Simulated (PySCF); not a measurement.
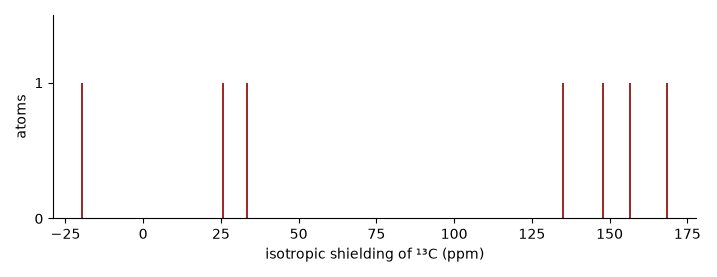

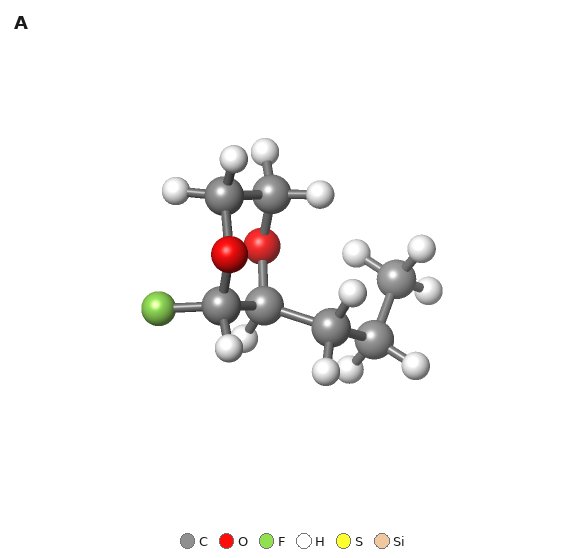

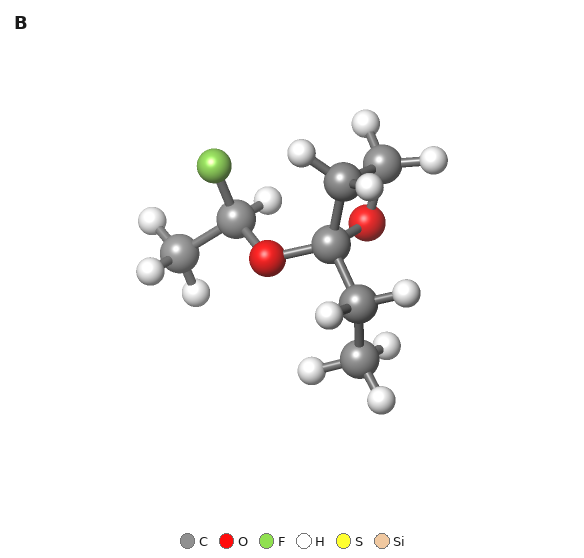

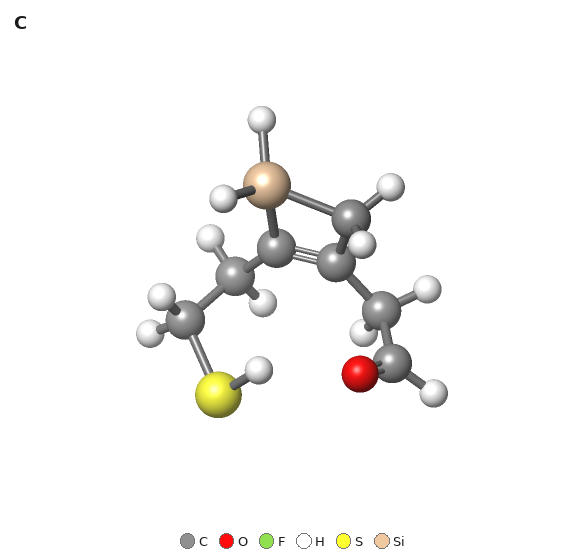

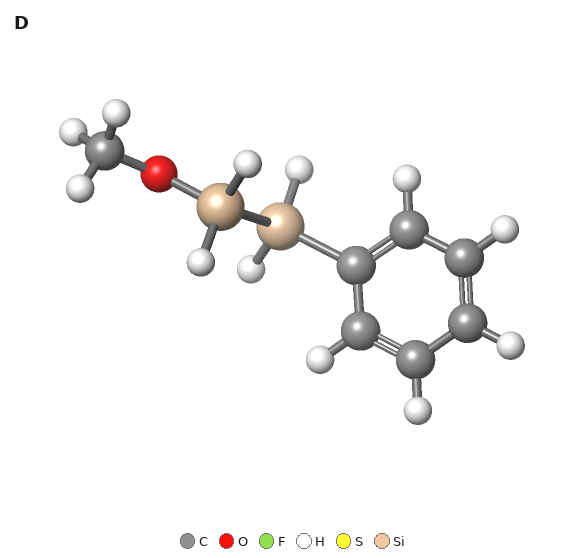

The sticks are computed shieldings of one of the molecules, for one fixed geometry (GFN2-xTB) with near-equal lines merged to their mean. Low shielding means a high chemical shift. Method: GIAO PBE0/pcSseg-1 NMR shielding, non-relativistic, gas phase (PySCF 2.14.0).

### Which molecule gives this pattern?

C, `O=CCC1=C(CCS)[SiH2]C1`. Its 7 C atoms give lines at −19.6, 25.7, 33.2, 135.0, 147.8, 156.4, 168.4 ppm.

The geometry is semi-empirical. Around Si such bond lengths and angles can be off by a tenth of an ångström or more and by several degrees, and values that hang on the shape move with them.

Time and hardware: 4 timed runs behind this (PBE0/pcSseg-1 NMR shielding; inputs of 22 to 23 atoms) needed 1.7 to 2 min of wall time each, on one thread of Arm Neoverse N1. The hosts were shared with other jobs.
